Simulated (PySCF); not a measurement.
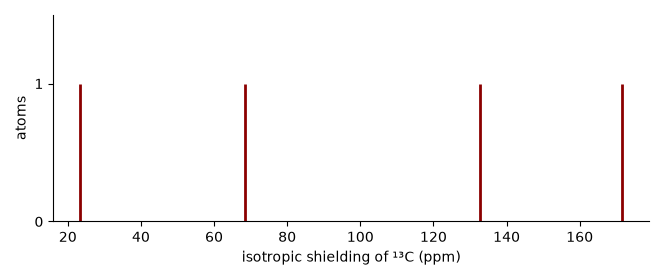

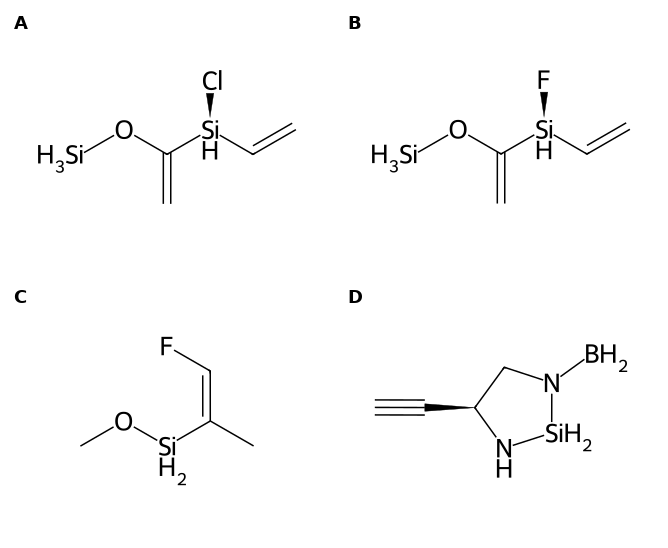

The sticks are computed shieldings of one of the molecules, for one fixed geometry (GFN2-xTB) with near-equal lines merged to their mean. Low shielding means a high chemical shift. Method: GIAO PBE0/pcSseg-1 NMR shielding, non-relativistic, gas phase (PySCF 2.14.0).

**Match the spectrum to a structure.**

C, `CO[SiH2]/C(C)=C\F`. Its 4 C atoms give lines at 23.4, 68.5, 132.7, 171.6 ppm.

The geometry is semi-empirical. Around B, Si such bond lengths and angles can be off by a tenth of an ångström or more and by several degrees, and values that hang on the shape move with them.

Time and hardware: 4 timed runs behind this (PBE0/pcSseg-1 NMR shielding; inputs of 16 to 17 atoms) took 24 to 44 s of wall time each, on one thread of Arm Neoverse V1. The hosts were shared, so the times are rough.
